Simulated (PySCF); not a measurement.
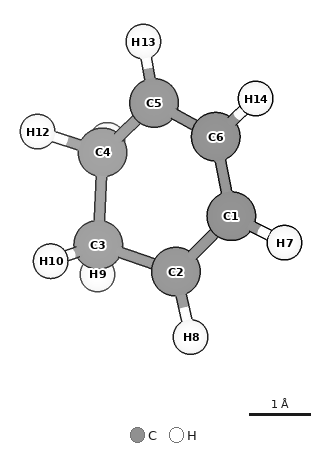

Starting structure of C$_{6}$H$_{8}$. The picture is a ball-and-stick view, seen from a free direction.

The start comes from MMFF94s. Its atoms were then displaced at random by about 0.03 Å.

All numbers below come from PBE0-D3(BJ)/def2-SVP geometry optimisation, gas phase (PySCF 2.14.0, density-fitted response routines).

```xyz
14

C     1.4467    0.5688   -0.3926
C     0.2077    1.2474   -0.6761
C    -1.1685    0.6319   -0.3846
C    -0.9497   -0.6155    0.5147
C     0.2971   -1.2851    0.5971
C     1.4095   -0.6527    0.1813
H     2.3618    1.1110   -0.6482
H     0.2733    2.2574   -1.1527
H    -1.7525    1.4003    0.1880
H    -1.6038    0.3828   -1.2794
H    -1.4083   -0.3759    1.5658
H    -1.7499   -1.3543    0.1615
H     0.2796   -2.2149    1.0631
H     2.3375   -1.1451    0.3055
```

> What does the optimiser find from here?

The largest move after the best rigid fit is that of H9, 0.47 Å. By element the largest moves are H 0.47 Å, C 0.15 Å. Near-neighbour distances that change, for instance: C1–C6 1.350 → 1.463 Å, C1–C2 1.441 → 1.344 Å, C4–C5 1.418 → 1.503 Å, C3–H10 1.026 → 1.109 Å. Among the angles between lasting bonds that change: C3–C4–C5 122.5° → 111.9°, H11–C4–H12 97.8° → 105.8°, H9–C3–H10 113.0° → 105.8°. Among other motions, torsion angles change about C3–C4 by about 30°. After 12 geometry steps the energy has fallen by 1.191 eV.

The structure at the end:

```xyz
14

C     1.3701    0.6740   -0.3186
C     0.2084    1.3037   -0.5636
C    -1.0930    0.5629   -0.4409
C    -1.0254   -0.5333    0.6195
C     0.2528   -1.3184    0.5316
C     1.3809   -0.7261    0.1038
H     2.3233    1.1915   -0.4579
H     0.2004    2.3379   -0.9206
H    -1.9217    1.2539   -0.2229
H    -1.3263    0.1135   -1.4277
H    -1.0803   -0.0783    1.6296
H    -1.9014   -1.1953    0.5410
H     0.2665   -2.3544    0.8828
H     2.3263   -1.2753    0.0871
```

The end point in the same view:

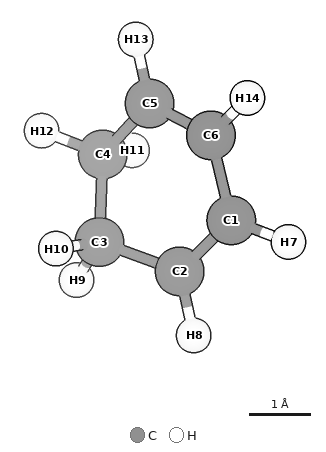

Cost: the PBE0-D3(BJ)/def2-SVP geometry optimisation behind this (14 atoms in its input) took 73 s on one thread of Arm Neoverse V1, with a peak memory of 0.49 GiB. The host was shared with other jobs, which can slow a run.
